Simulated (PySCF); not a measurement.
Single-point calculation, with input and output: SiS

SiS (silylene, thioxo-), multiplicity 3, SMILES [Si-]#[S+], computed with r2SCAN/STO-6G, UKS (PySCF 2.14.0).

The geometry is that of the parent species in another charge or spin state.

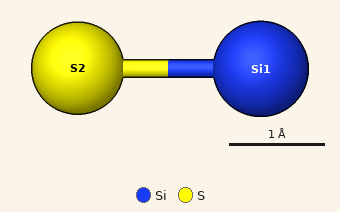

Fig. 1: The structure (ball-and-stick view, seen on its broad side; atoms are numbered from 1 in the order of the input). Bond lengths as drawn: S–Si 1.93 Å.

### The input (run.py)
```python
from pyscf import gto, dft

molecule = gto.Mole()
molecule.atom = 'Si 0.000000 0.000000 0.000000; S 0.000000 0.000000 1.929321'
molecule.spin = 2
molecule.basis = 'sto-6g'
molecule.max_memory = 1860
molecule.verbose = 3
molecule.build()

mf = dft.UKS(molecule)
mf.xc = 'r2scan'
mf.conv_tol = 1e-10
mf.grids.level = 5
mf.kernel()
if not mf.converged:
    mf = mf.newton().run(mf.mo_coeff, mf.mo_occ)

energy = mf.e_tot
print('E(%s) = %.9f' % ('R2SCAN', energy))
```

Machine: 1 thread of Intel Xeon (Sapphire Rapids), 64 GiB of memory available, shared host.

Launched with:
```bash
OMP_NUM_THREADS=1 python run.py
```

### The program's output
```
WARN: HOMO -0.0346530445833956 >= LUMO -0.244295176056249

WARN: HOMO 0.100756144939978 >= LUMO -0.0418706632468918

WARN: HOMO 0.0362801186928576 >= LUMO -0.0686294097024172

WARN: HOMO 0.04449019464072 >= LUMO -0.0693858560731942

WARN: HOMO 0.0433988843045667 >= LUMO -0.0695898980695894

WARN: HOMO 0.0435589595809432 >= LUMO -0.0692026437513956

WARN: HOMO 0.0435384689066829 >= LUMO -0.069066976044112

WARN: HOMO 0.0435349579871094 >= LUMO -0.0690540917430619

WARN: HOMO 0.043535148199577 >= LUMO -0.0690606803005552

WARN: HOMO 0.0435352166819911 >= LUMO -0.0690611980315698

WARN: HOMO 0.0435351902779715 >= LUMO -0.069061199430057

WARN: HOMO 0.0435351881396371 >= LUMO -0.0690611992630173

converged SCF energy = -685.023085297431  <S^2> = 2.0113809  2S+1 = 3.0075777
E(R2SCAN) = -685.023085297
```

### Results in brief

```tsv
quantity	value
outcome	converged
total energy	−685.023085 hartree
basis functions	18
⟨S²⟩	2.011
dipole moment	1.81 D
wall time	4.2 s
peak memory	0.19 GiB
```
